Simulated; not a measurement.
# CH$_{9}$InSi$_{2}$ (SMILES [SiH3][SiH2][CH2][InH2]): what the fields show

```xyz
13

Si   -1.8416   -0.3032    0.1221
Si    0.2103   -1.4297    0.0535
C     1.4645   -0.1299    0.4944
In    0.9065    1.7206   -0.5184
H    -1.5276    1.0414   -0.5004
H    -2.3082    0.0042    1.5009
H    -2.9671   -0.8736   -0.6625
H     0.1952   -2.6450    0.9188
H     0.4035   -1.8766   -1.3553
H     1.4788    0.0603    1.5698
H     2.4664   -0.4353    0.1809
H     0.9557    1.7535   -2.2421
H     0.5638    3.1132    0.4383
```

Geometry: PBE0-D4/def2-TZVP; core potentials replace the inner electrons of In.

These are results of RKS PBE0-D4/def2-TZVPP, not measurements.

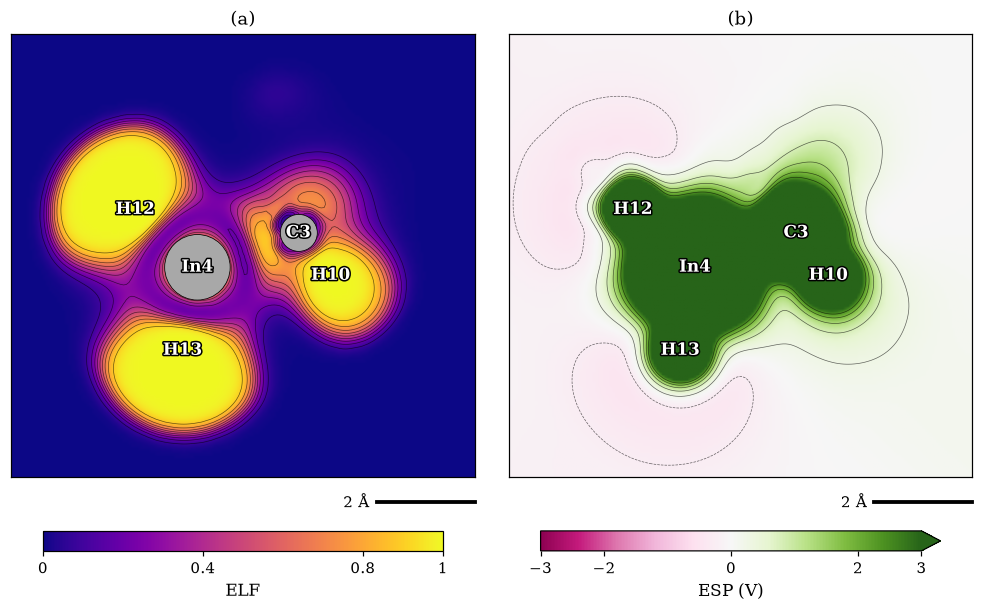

Figure 1. (a) electron localisation function; (b) molecular electrostatic potential on the plane of atoms C3, In4 and H12. Grey discs cover the atomic cores in the ELF map.

What does the map show?

Atoms in the plane: C, In and H.
C–In (2.18 Å): the ELF peaks at about 0.90 in the valence shell of C, 0.7 Å from its nucleus, and drops to about 0.20 between the two atoms.
C–H (1.09 Å): the ELF climbs to about 1 towards the hydrogen, as it does in any bond to H: an ordinary covalent bond to hydrogen.
In–H (1.72 Å): the ELF climbs to about 1 towards the hydrogen.
In this plane, outside the dense part of the molecule, the potential is most negative (−0.5 V) near H12.

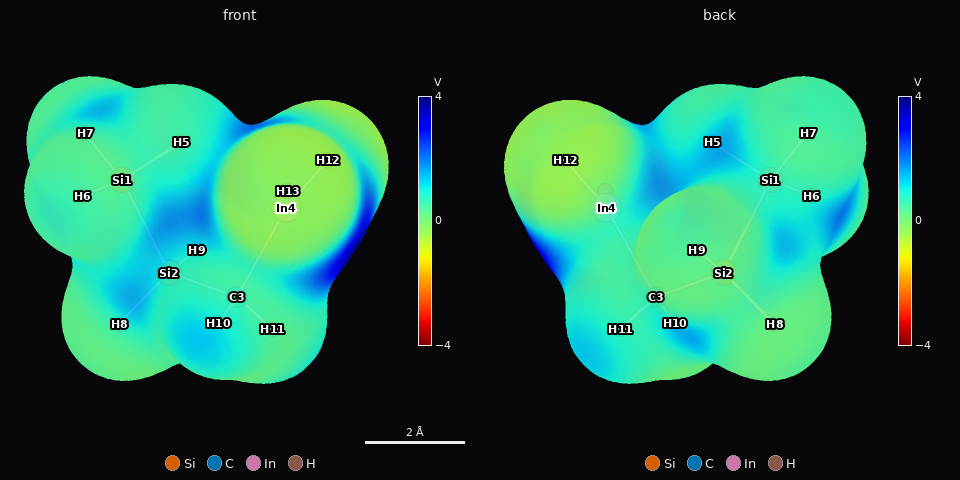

Figure 2. The electrostatic potential painted on the density surface at 0.004 e/bohr³, seen from the front and from behind; the colour scale runs from red (negative) to blue (positive).

Which sites attract a positive test charge, and which a negative one?

A positive charge is drawn to the negative regions and a negative charge to the positive ones. The most negative region (about −0.4 V, or −9 kcal/mol for a unit charge) lies over H12 and H13, the most positive (about +3.6 V, or +83 kcal/mol for a unit charge) over In4.

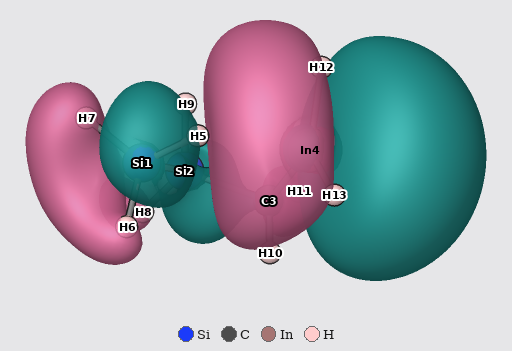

Figure 3. One frontier orbital at ±0.04 Å⁻³ᐟ² (teal and pink are the two phases), seen from one side.

Which orbital is it: HOMO or LUMO?

The LUMO, at −1.32 eV. It lies mainly on In4 (about 65 %) and Si1 (about 10 %).

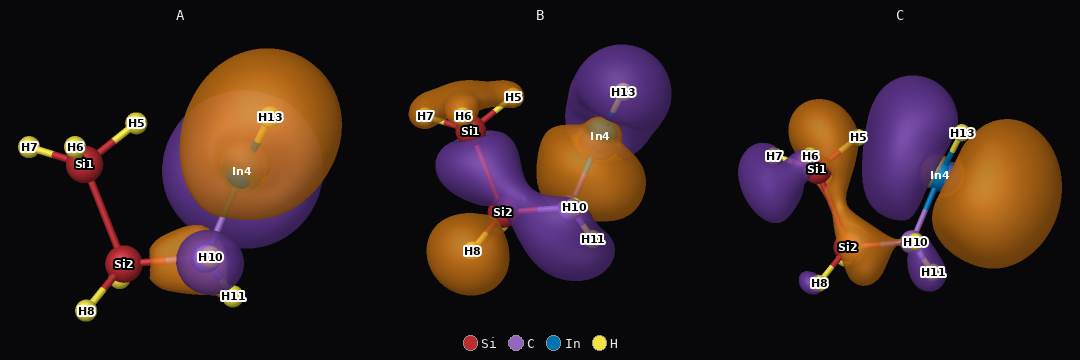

Figure 4. Three frontier orbitals at ±0.05 Å⁻³ᐟ² (orange and purple are the two phases), in no order.

Order the three orbitals by energy and name them.

A is the HOMO−1 (−8.02 eV). It lies mainly on In4 (about 40 %), H12 (about 30 %) and H13 (about 25 %). B is the HOMO (−7.38 eV). Its weight (Hirshfeld) is mainly on C3 (about 30 %), In4 (about 20 %), Si2 (about 10 %), H13 (about 10 %), H8 (about 5 %) and Si1 (about 5 %). C is the LUMO (−1.32 eV). Its weight (Hirshfeld) is mainly on In4 (about 65 %) and Si1 (about 10 %).

What is the HOMO–LUMO gap?

6.06 eV between the orbital energies.

The PBE0-D4/def2-TZVPP single point behind this (13 atoms in its input) needed 4.9 s of wall time on 4 threads of Arm Neoverse V1. The command was `dft run in.yaml --threads 4 --pin off --events-out ev --progress --plain --max-ram 10444MiB`. The host was shared with other jobs. The program was a development build.
